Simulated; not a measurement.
# Bands of BiCl₃ monolayer along high-symmetry lines in an electric field

BiCl₃ monolayer; a = 6.973 Å in the plane. Calculated with the PBE functional (a plane-wave cutoff of 420 eV and 12 × 12 × 1 k-points). The field stands at right angles to the layer. Each panel has its zero at its own valence-band top.

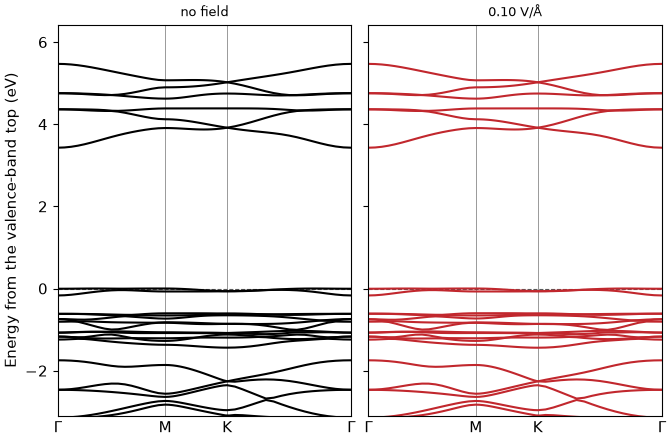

| field | gap on the path (eV) | smallest vertical gap (eV) | valence top | conduction bottom |
| --- | --- | --- | --- | --- |
| no field | 3.43 | 3.43 | M | Γ |
| 0.10 V/Å | 3.43 | 3.43 | M | Γ |

The gap on this path changes by less than 0.01 eV. Gaps from PBE tend to fall short of measured ones, often by a third or more. Spin–orbit coupling is left out.

Run times and hardware (PBE-D3(BJ), BiCl3, 8 atoms, k-mesh 12×12×1, cutoff 420 eV), all on 2 threads of Intel Xeon Platinum 8375C at 2.90GHz (Ice Lake), shared host:

| run | wall time |
| --- | --- |
| SCF, bands and DOS | 55 s |
| SCF and bands | 56 s |
